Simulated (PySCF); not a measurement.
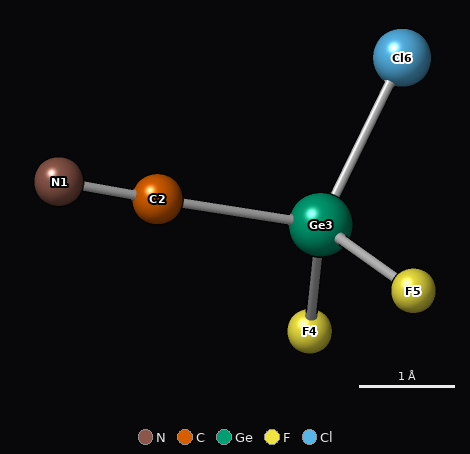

Fig. 1: The input geometry (ball-and-stick view, seen at a tilt; atoms are numbered from 1 in the order of the input). Sticks mark near contacts. Bond lengths as drawn: Cl–Ge 2.09 Å, C–Ge 1.90 Å, C–N 1.15 Å and F–Ge 1.70 Å.

Localise calculation, with input and output: CClF₂GeN

- system: CClF₂GeN
- method: HF/cc-pCVTZ, RHF (PySCF 2.14.0)

The geometry comes from this level: PBE0-D4/def2-TZVP.

## Input (calc.py)
```python
import numpy
from pyscf import gto, scf, lo
from rdkit import Chem

rd = Chem.MolFromMolFile('mol.sdf', removeHs=False, sanitize=False)
xyz = rd.GetConformer().GetPositions()
geom = [(a.GetSymbol(), tuple(x)) for a, x in zip(rd.GetAtoms(), xyz)]
for s, x in geom:
    print('%-2s %12.6f %12.6f %12.6f' % (s, *x))

mol = gto.Mole()
mol.atom = geom
mol.basis = 'cc-pcvtz'
mol.max_memory = 1860
mol.verbose = 4
mol.spin = 0
mol.build()

mf = scf.RHF(mol)
mf = mf.density_fit(auxbasis='def2-universal-jkfit')
mf.level_shift = 1.0
mf.kernel()

e_final = mf.e_tot
print(f'total energy: {e_final:.8f} hartree')
occ = mf.mo_coeff[:, 0:mol.nelec[0]]
loc = lo.cholesky_mos(occ)
r1 = numpy.einsum('xij,ip,jp->px', mol.intor('int1e_r'), loc, loc)
spread = numpy.einsum('ij,ip,jp->p', mol.intor('int1e_r2'), loc, loc) - (r1 ** 2).sum(1)
centres = r1 * 0.529177
print('orbital  centre (A)  spread (bohr^2)')
for i, (c, s) in enumerate(zip(centres, spread), 1):
    print('%3d %9.4f %9.4f %9.4f %9.4f' % (i, *c, s))
```

## File mol.sdf
```

     RDKit          3D

  6  5  0  0  0  0  0  0  0  0999 V2000
    1.8170   -1.3475    1.1635 N   0  0  0  0  0  0  0  0  0  0  0  0
    1.0016   -0.7576    0.6072 C   0  0  0  0  0  0  0  0  0  0  0  0
   -0.3508    0.2364   -0.2800 Ge  0  0  0  0  0  4  0  0  0  0  0  0
   -1.5253   -0.8502   -0.8604 F   0  0  0  0  0  0  0  0  0  0  0  0
    0.3403    0.9930   -1.6390 F   0  0  0  0  0  0  0  0  0  0  0  0
   -1.2407    1.6620    0.9626 Cl  0  0  0  0  0  0  0  0  0  0  0  0
  2  1  3  0
  3  2  1  0
  4  3  1  0
  5  3  1  0
  6  3  1  0
M  END
$$$$
```

Launched with:
```bash
OMP_NUM_THREADS=1 python calc.py
```

## Log
```
N      1.817000    -1.347500     1.163500
C      1.001600    -0.757600     0.607200
Ge    -0.350800     0.236400    -0.280000
F     -1.525300    -0.850200    -0.860400
F      0.340300     0.993000    -1.639000
Cl    -1.240700     1.662000     0.962600

PySCF version 2.14.0

[INPUT] num. atoms = 6
[INPUT] num. electrons = 80
[INPUT] charge = 0
[INPUT] spin (= nelec alpha-beta = 2S) = 0
[INPUT] symmetry False subgroup None
[INPUT] Mole.unit = angstrom
[INPUT] Symbol           X                Y                Z      unit          X                Y                Z       unit  Magmom
[INPUT]  1 N      1.817000000000  -1.347500000000   1.163500000000 AA    3.433632368335  -2.546405952851   2.198696345931 Bohr   0.0
[INPUT]  2 C      1.001600000000  -0.757600000000   0.607200000000 AA    1.892749686364  -1.431656511970   1.147441702836 Bohr   0.0
[INPUT]  3 Ge    -0.350800000000   0.236400000000  -0.280000000000 AA   -0.662915924497   0.446731255847  -0.529123314878 Bohr   0.0
[INPUT]  4 F     -1.525300000000  -0.850200000000  -0.860400000000 AA   -2.882399257799  -1.606645151105  -1.625920357576 Bohr   0.0
[INPUT]  5 F      0.340300000000   0.993000000000  -1.639000000000 AA    0.643073800189   1.876498041693  -3.097261118162 Bohr   0.0
[INPUT]  6 Cl    -1.240700000000   1.662000000000   0.962600000000 AA   -2.344583202748   3.140724819027   1.819050367506 Bohr   0.0

nuclear repulsion = 563.573745302325
number of shells = 87
number of NR pGTOs = 456
number of NR cGTOs = 315
basis = cc-pcvtz
ecp = {}

******** <class 'pyscf.df.df_jk.DFRHF'> ********
method = DFRHF
initial guess = minao
damping factor = 0
level_shift factor = 1.0
DIIS = <class 'pyscf.scf.diis.CDIIS'>
diis_start_cycle = 1
diis_space = 8
diis_damp = 0
SCF conv_tol = 1e-09
SCF conv_tol_grad = None
SCF max_cycles = 50
direct_scf = False
Set gradient conv threshold to 3.16228e-05
Initial guess from minao.
******** <class 'pyscf.df.df.DF'> ********
auxbasis = def2-universal-jkfit
init E= -2826.15002496547
  HOMO = 0.0842309851871814  LUMO = 0.69314751635769  gap/eV = 16.56946
cycle= 1 E= -2825.96424379526  delta_E= 0.186  |g|= 1.31  |ddm|= 1.99
  HOMO = -0.521246851486704  LUMO = 0.949046904785487  gap/eV = 40.00873
cycle= 2 E= -2826.296853374  delta_E= -0.333  |g|= 0.518  |ddm|= 0.648
  HOMO = -0.53320713870986  LUMO = 1.03658993013897  gap/eV = 42.71635
cycle= 3 E= -2826.3349621952  delta_E= -0.0381  |g|= 0.212  |ddm|= 0.276
  HOMO = -0.522675378341998  LUMO = 1.06622638886883  gap/eV = 43.23622
cycle= 4 E= -2826.34660845758  delta_E= -0.0116  |g|= 0.111  |ddm|= 0.147
  HOMO = -0.515549738485011  LUMO = 1.07693877812646  gap/eV = 43.33382
cycle= 5 E= -2826.35155980334  delta_E= -0.00495  |g|= 0.0651  |ddm|= 0.0997
  HOMO = -0.515897120584094  LUMO = 1.0759134339544  gap/eV = 43.31537
cycle= 6 E= -2826.35375339275  delta_E= -0.00219  |g|= 0.0394  |ddm|= 0.0674
  HOMO = -0.515841051863283  LUMO = 1.07630017241017  gap/eV = 43.32437
cycle= 7 E= -2826.3546634741  delta_E= -0.00091  |g|= 0.024  |ddm|= 0.0451
  HOMO = -0.51534351754448  LUMO = 1.07660545222189  gap/eV = 43.31914
cycle= 8 E= -2826.35501748581  delta_E= -0.000354  |g|= 0.0146  |ddm|= 0.0289
  HOMO = -0.515315080652795  LUMO = 1.07681014738113  gap/eV = 43.32393
cycle= 9 E= -2826.35515326518  delta_E= -0.000136  |g|= 0.00934  |ddm|= 0.0196
  HOMO = -0.51530439889513  LUMO = 1.07674559806115  gap/eV = 43.32189
cycle= 10 E= -2826.35520447642  delta_E= -5.12e-05  |g|= 0.00573  |ddm|= 0.0123
  HOMO = -0.515204181964396  LUMO = 1.07687329134695  gap/eV = 43.32263
cycle= 11 E= -2826.35522329091  delta_E= -1.88e-05  |g|= 0.00355  |ddm|= 0.00786
  HOMO = -0.515213946235024  LUMO = 1.07684294142435  gap/eV = 43.32207
cycle= 12 E= -2826.35523025371  delta_E= -6.96e-06  |g|= 0.00214  |ddm|= 0.00475
  HOMO = -0.515235340508081  LUMO = 1.07682182873522  gap/eV = 43.32208
cycle= 13 E= -2826.35523279771  delta_E= -2.54e-06  |g|= 0.0013  |ddm|= 0.00286
  HOMO = -0.515225548443987  LUMO = 1.07683590354873  gap/eV = 43.32220
cycle= 14 E= -2826.35523373348  delta_E= -9.36e-07  |g|= 0.000786  |ddm|= 0.00171
  HOMO = -0.515230729228513  LUMO = 1.07683141880584  gap/eV = 43.32222
cycle= 15 E= -2826.35523408062  delta_E= -3.47e-07  |g|= 0.000489  |ddm|= 0.00102
  HOMO = -0.51523144638455  LUMO = 1.07683151589176  gap/eV = 43.32224
cycle= 16 E= -2826.35523421156  delta_E= -1.31e-07  |g|= 0.000302  |ddm|= 0.000608
  HOMO = -0.515228481484531  LUMO = 1.07683378517859  gap/eV = 43.32222
cycle= 17 E= -2826.35523426171  delta_E= -5.01e-08  |g|= 0.000182  |ddm|= 0.000365
  HOMO = -0.515229651336483  LUMO = 1.07683276618909  gap/eV = 43.32223
cycle= 18 E= -2826.35523427979  delta_E= -1.81e-08  |g|= 0.000116  |ddm|= 0.000214
  HOMO = -0.515229233273535  LUMO = 1.07683229140294  gap/eV = 43.32220
cycle= 19 E= -2826.35523428685  delta_E= -7.06e-09  |g|= 7.09e-05  |ddm|= 0.000131
  HOMO = -0.51522900705456  LUMO = 1.07683258471396  gap/eV = 43.32220
cycle= 20 E= -2826.35523428944  delta_E= -2.59e-09  |g|= 4.39e-05  |ddm|= 7.86e-05
  HOMO = -0.515228948858514  LUMO = 1.0768324568194  gap/eV = 43.32220
cycle= 21 E= -2826.3552342904  delta_E= -9.61e-10  |g|= 2.72e-05  |ddm|= 4.75e-05
  HOMO = -0.515229522412276  LUMO = 0.0768317177067214  gap/eV = 16.11081
```

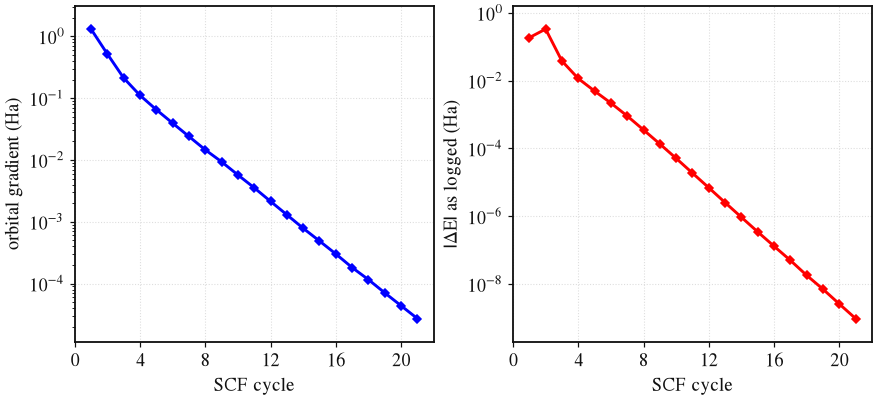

Fig. 2: Convergence of the self-consistent field: orbital gradient and size of the energy change against the SCF cycle. The residual falls at every step.

```
Extra cycle  E= -2826.35523429086  delta_E= -4.59e-10  |g|= 2.15e-05  |ddm|= 5.31e-05
converged SCF energy = -2826.35523429086
total energy: -2826.35523429 hartree
orbital  centre (A)  spread (bohr^2)
  1   -1.2407    1.6620    0.9626    0.0112
  2   -0.3508    0.2364   -0.2800    0.0031
  3   -0.3508    0.2364   -0.2800    0.0419
  4   -0.3508    0.2364   -0.2800    0.0536
  5   -0.3508    0.2364   -0.2800    0.0419
  6   -0.3508    0.2364   -0.2800    0.0419
  7   -0.3511    0.2367   -0.2801    0.4819
  8    1.0008   -0.7570    0.6066    0.0986
  9    1.8174   -1.3478    1.1638    0.0756
 10   -1.5252   -0.8501   -0.8604    0.0415
 11    0.3403    0.9930   -1.6389    0.0415
 12   -0.3494    0.2402   -0.2790    0.6988
 13   -1.2407    1.6619    0.9625    0.2050
 14   -0.3511    0.2345   -0.2801    0.6972
 15   -1.2406    1.6619    0.9626    0.2049
 16   -0.3524    0.2365   -0.2802    0.6940
 17   -1.2406    1.6620    0.9625    0.2048
 18   -0.3499    0.2391   -0.2773    0.6909
 19   -0.3521    0.2341   -0.2797    0.6869
 20   -0.3511    0.2364   -0.2802    0.5025
 21   -0.3508    0.2368   -0.2802    0.5022
 22   -0.3508    0.2362   -0.2798    0.5023
 23   -1.2406    1.6617    0.9623    0.2321
 24   -1.2801    1.7240    1.0151    2.9109
 25    0.3541    1.0088   -1.6675    1.3294
 26   -1.5499   -0.8724   -0.8728    1.3309
 27   -1.1277    1.5741    0.8895    4.6160
 28   -1.1623    1.5455    0.7836    4.6946
 29    1.9277   -1.4277    1.2381    2.2891
 30   -1.1255    1.3866    0.8141    4.9713
 31   -1.4838   -0.8166   -0.8045    1.9666
 32    0.3185    0.9248   -1.5907    2.0107
 33    0.2761    0.9643   -1.5914    1.9905
 34   -1.3981   -0.8052   -0.8277    2.1836
 35   -1.4659   -0.7261   -0.8305    2.0651
 36    0.3020    0.9442   -1.4698    2.2611
 37    0.9342   -0.7072    0.5650    4.0213
 38    1.2405   -0.9693    0.8156    4.5996
 39    1.3691   -1.0229    0.8261    4.2670
 40    1.3533   -0.9663    0.8508    4.3900
```

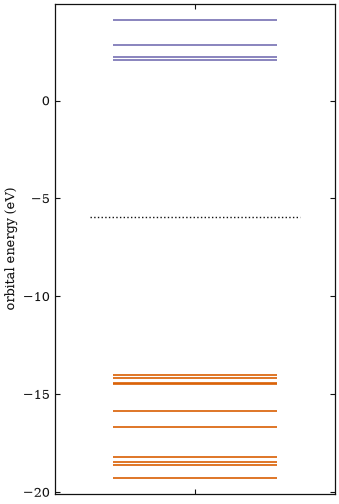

Fig. 3: Orbital energies near the frontier; the dotted line parts filled from empty levels, and levels within 0.02 eV of each other stand side by side. Highest filled −14.02 eV, lowest empty 2.09 eV, 16.11 eV apart.

## Summary

| quantity | value |
| --- | --- |
| outcome | converged |
| total energy | −2826.355234 hartree |
| basis functions | 315 |
| HOMO | −14.02 eV |
| LUMO | 2.09 eV |
| dipole moment | 1.88 D |
| hardware | 1 thread of Intel Xeon @ 2.50GHz (Skylake/Cascade Lake), 189 GiB of memory available, shared host |
| wall time | 29 s |
| peak memory | 0.67 GiB |

Settings noted for this run: tied set to false; shift set to 1.0.
